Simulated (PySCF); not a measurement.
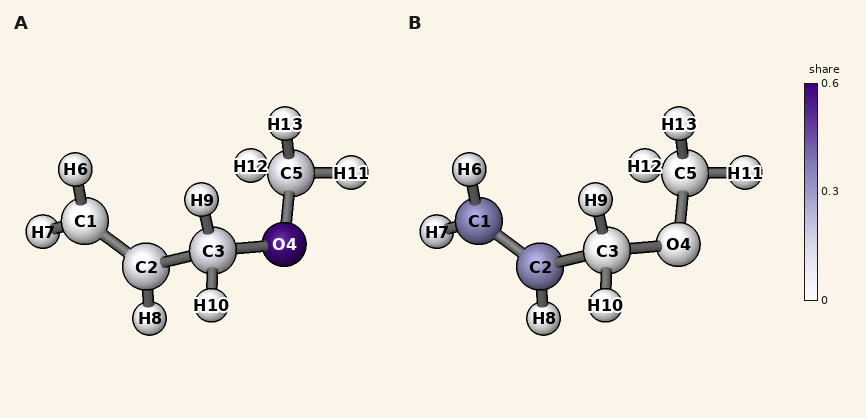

Each panel colours the atoms by their Löwdin share in one orbital (up to four of the largest shares; other atoms are shown as zero). Geometry: a frame of a GFN2-xTB molecular-dynamics simulation, not a minimum. Computed with PBE0/def2-SVPD (PySCF 2.14.0).

The panels show the HOMO, LUMO, in some order. Which is which?

Answer. A: HOMO, −7.55 eV; O4 0.58, C5 0.09, C3 0.09, C2 0.07
B: LUMO, 0.04 eV; C1 0.35, C2 0.33, H6 0.06, H7 0.06

The TDDFT PBE0/def2-SVPD run behind this (13 atoms in its input) took 6.1 s of wall time on one thread of AMD EPYC 9R45, with a peak memory of 0.73 GiB. The host was shared with other jobs, which can slow a run.
